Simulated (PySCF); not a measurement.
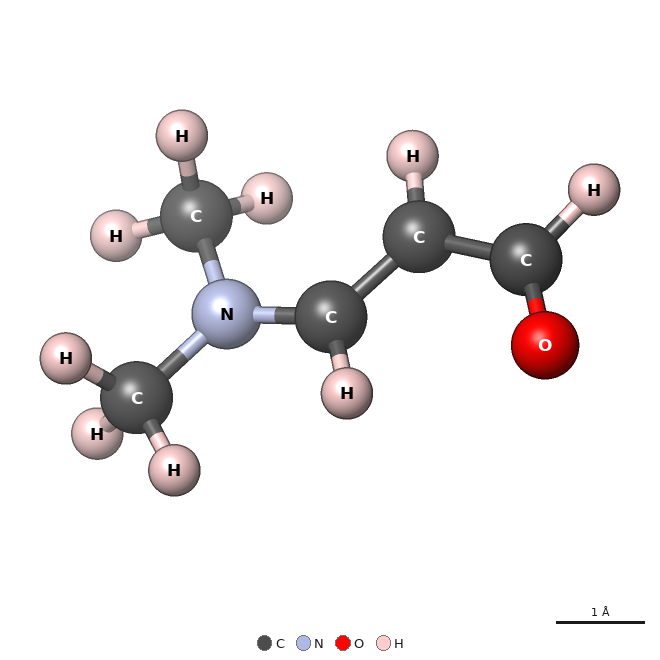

Distant atoms are faded towards the background colour. Computed geometry: PBE0-D3(BJ)/def2-SVP optimisation. No frequency run is at hand to confirm it as a minimum. Masses are those of the most abundant isotopes; constants are for the rigid equilibrium geometry.

> Classify the rotor and give the rotational constants (MHz).

An asymmetric top (C1): A = 6298, B = 1351, C = 1129 MHz. Ray's parameter κ is −0.91, close to the prolate limit.

Cost: the PBE0-D3(BJ)/def2-SVP geometry optimisation behind this (16 atoms in its input) took 1.7 min of wall time on one thread (processor not recorded).
